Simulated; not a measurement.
# Random alloy of the monolayer 2H MoS2-MoSe2 line, x = 0.38 (75 atoms), relaxed: mesh and functional compared

Which bonds does the relaxation leave, and how do the Kohn-Sham gap and forces change with k-mesh and functional?

Calculated with an electronic-structure code: Kohn-Sham DFT, PBE, PAW (set soft_2, large core), plane waves; cutoff 420 eV, Γ point, fermi-dirac smearing of 0.025 eV.

**The cell**

The cell holds 75 atoms: 25 Mo, 19 Se and 31 S. Its edges and angles: a = 16.163 Å, b = 16.163 Å, c = 18.500 Å, α = 90.0°, β = 90.0°, γ = 120.0°. It derives from MoS2 (monolayer 2H MoS2-MoSe2) and MoSe2, repeated 5×5×1. Monolayer 2H MoS2-MoSe2: 75 atoms, 19 of 50 S sites given to Se at random, cell and internal coordinates interpolated linearly between the end members (Vegard's rule); not relaxed, displaced by a Gaussian of 0.02 Å. Lattice constants are starting values near those of PBE. Vacuum lies along c.

The atoms were relaxed with PBE. The walk converged after 4 steps, with a largest force component of 0.00266 eV/Å; it began at an r.m.s. force component of 0.83 eV/Å. The energy fell by 44.0 meV an atom.

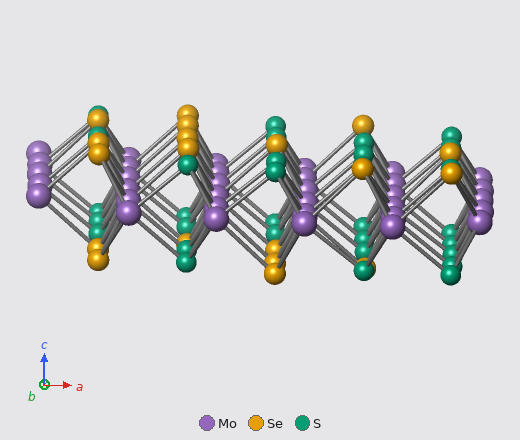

The relaxed cell. Bonds to atoms that aren't drawn are left out. Some periodic images of atoms are drawn too.

The input of the reference single point:

```yaml
crystal:
  lattice:
    - [16.1625, 0.0, 0.0]
    - [-8.08125, 13.99714, 0.0]
    - [0.0, 0.0, 18.5]
  atoms:
    - { symbol: Mo, position: [0.99739, 0.99669, 0.50101] }
    - { symbol: Se, position: [0.1339, 0.06443, 0.59127] }
    - { symbol: Se, position: [0.13184, 0.06448, 0.40871] }
    - { symbol: Mo, position: [0.99716, 0.19956, 0.50088] }
    [... 69 atom lines left out ...]
    - { symbol: S, position: [0.93319, 0.86428, 0.58437] }
    - { symbol: S, position: [0.93266, 0.86556, 0.41634] }
kpoints:
  mp_grid: { grid: [1, 1, 1] }
hamiltonian:
  xc: pbe
  pseudopotentials: { kind: paw, core: large }
scf:
  occupations: { method: fermi_dirac, width: 0.025 }
output:
  forces: true
  populations: true
  dos:
    method: { smearing: { sigma: 0.08 } }
    de: 0.05
    projected: { site_lists: { Mo: [Mo], S: [S], Se: [Se] } }
  eigenvalues: true
  write_density: true
  write_potential: true
  volumetric_format: npy
```

**Bonds after relaxation**

Bonds by pair of elements; cutoffs follow the first minimum of g(r), held within bounds set by covalent radii, and pairs that aren't listed don't count as bonded:

| pair A-B | cutoff (Å) | bonds | mean length (Å) | spread (Å) | shortest (Å) | B about A | A about B |
| --- | --- | --- | --- | --- | --- | --- | --- |
| S-Mo | 3.03 | 93 | 2.41 | 0.005 | 2.40 | 3 | 3.72 |
| Mo-Se | 3.21 | 57 | 2.54 | 0.005 | 2.53 | 2.28 | 3 |

How many atoms have how many bonded neighbours:

| element | mean | 3 | 6 |
| --- | --- | --- | --- |
| Mo | 6 | 0 | 25 |
| S | 3 | 31 | 0 |
| Se | 3 | 19 | 0 |

**Levels of theory**

Single points at the relaxed geometry:

| functional | k-mesh | Kohn-Sham gap (eV) | r.m.s. force component (eV/Å) | SCF cycles | time |
| --- | --- | --- | --- | --- | --- |
| PBE | 1×1×1 | 1.865 | 0.001 | 18 | 5.7 s |
| PBE | 2×2×1 | 1.750 | 0.003 | 18 | 8.7 s |
| HSE06 | 1×1×1 | 2.463 | 0.254 | 36 | 25 s |
| PBEsol | 1×1×1 | 1.857 | 0.178 | 18 | 5.3 s |

The gap is that between the highest filled and lowest empty Kohn-Sham level on the run's k-points.

**Findings**

The Kohn-Sham gap is 1.87 eV with PBE on the 1×1×1 mesh and 1.75 eV on 2×2×1. On the 1×1×1 mesh HSE06 changes the gap by +0.60 eV against PBE. Carrying that shift over to the 2×2×1 mesh gives 1.75 + 0.60 = 2.35 eV, an estimate that takes the shift to be alike at all k-points. On the reference's mesh the gap changes with PBEsol by -0.01 eV. The denser mesh moves the energy by -0.6 meV/atom.

Limits: All single points share the geometry relaxed with PBE. One random arrangement of the atoms on their sites. In some runs the program notes that potentials were chosen by core size. A 5×5 hexagonal cell on a 1×1×1 mesh doesn't sample the K point, where such monolayers often have their band edges, so gaps on such meshes can lie too high. Spin–orbit coupling is left out; it splits the top valence bands of compounds with Ge, As, Se, Sb or Te and narrows their gaps.

Measured cost of this study's runs, whether or not they are used above (Mo25Se19S31, 75 atoms, cutoff 420 eV), all on 1 × NVIDIA H100 80GB HBM3 with 9 threads of AMD EPYC 7R13 (Zen 3), shared host:

| run | level | k-mesh | wall time |
| --- | --- | --- | --- |
| SCF | PBE | 1×1×1 | 3.6 s |
| relaxation of atoms | PBE | 1×1×1 | 9.6 s |
| SCF and DOS | PBE | 1×1×1 | 5.7 s |
| SCF and DOS | PBE | 2×2×1 | 8.7 s |
| SCF and DOS | HSE06 | 1×1×1 | 25 s |
| SCF and DOS | PBEsol | 1×1×1 | 5.3 s |

[Logs are printed without paths, hosts, clocks, repeated set-up lines and the standing remarks that a program may print on its own settings, such as how far it seeks lower states.]

[Hosts, paths, dates, database ids (printed as entryN), source tags and the programs' standing remarks are cut or masked in the printed files.]
